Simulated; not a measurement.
# The potential across CrGe₂N₄ monolayer

CrGe₂N₄ monolayer between vacuum on both sides (PBE+U-D3(BJ), 18 × 18 k-points in the plane). The curve is the electrostatic potential energy of an electron, averaged over planes parallel to the surface; zero is the Fermi level.

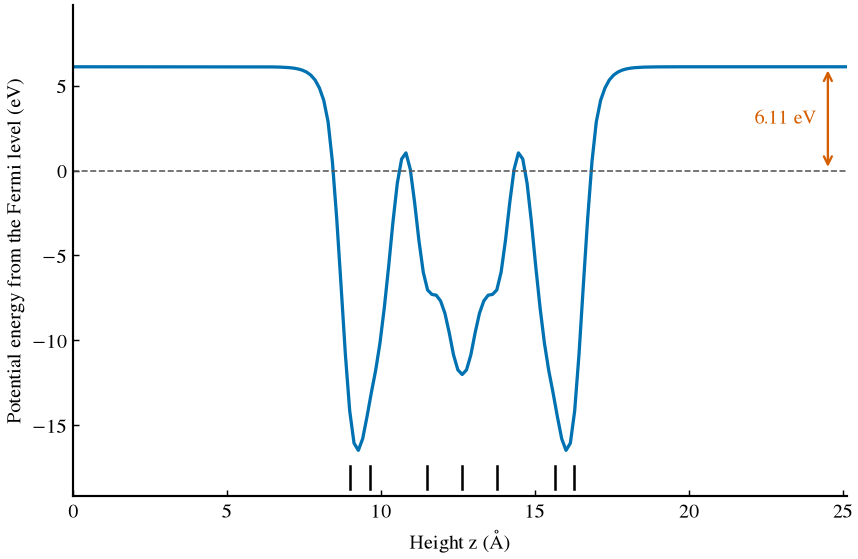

Away from the layers the potential is flat, and its height above the Fermi level is the work function: 6.11 eV on both faces. The ticks at the foot mark the seven atomic layers, 7.3 Å from the first to the last. Near the atoms the curve depends on how their cores are smoothed; only its flat parts count here. The sheet is a model: the run doesn't tell whether it can be made.

Values given without a source come from calculations.

Cost of the run (SCF, bands and DOS, PBE+U-D3(BJ), spin-polarised, CrGe2N4, 7 atoms, k-mesh 18×18×1, cutoff 420 eV): 41 s of wall time on 4 threads of Intel Xeon Platinum 8488C (Sapphire Rapids), shared host.
